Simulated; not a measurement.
# The network of 67SiO₂–11B₂O₃–11CaO–11K₂O (mol %) glass

A 67SiO₂–11B₂O₃–11CaO–11K₂O (mol %) glass at 2.42 g/cm³. 143 atoms were melted at 3000 K with Guillot and Sator's pair potential (2007) with the boron terms of Wang and co-workers (2018) and cooled to 300 K at 20 K/ps; the structure is a snapshot at 300 K.

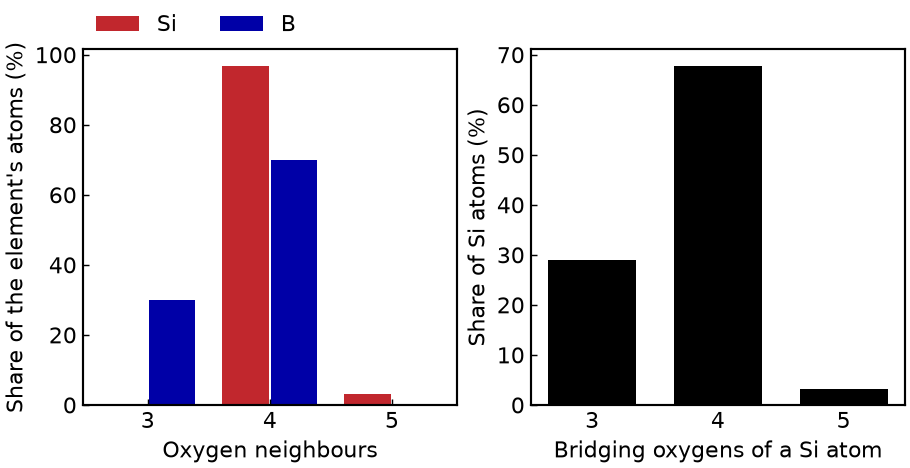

Of the 31 Si atoms 30 have four oxygen neighbours and 1 has five. Of the 10 B atoms 7 have four oxygen neighbours and 3 have three. Bonds to Ca and K aren't counted here. An oxygen bridges where it is bound to two or more Si or B atoms: 75 of the 87 oxygens do, 12 hang on one such atom. On average a Si atom has 3.74 bridging oxygens. Neighbouring units (each a Si or B atom with its oxygens) share one corner each, never an edge.

Values given without a source come from calculations.

The run (SCF, PBE, K10Ca5Si31B10O87, 143 atoms, k-mesh 1×1×1, cutoff 420 eV) took 19 s on 4 threads of Intel Xeon Platinum 8488C (Sapphire Rapids), shared host.
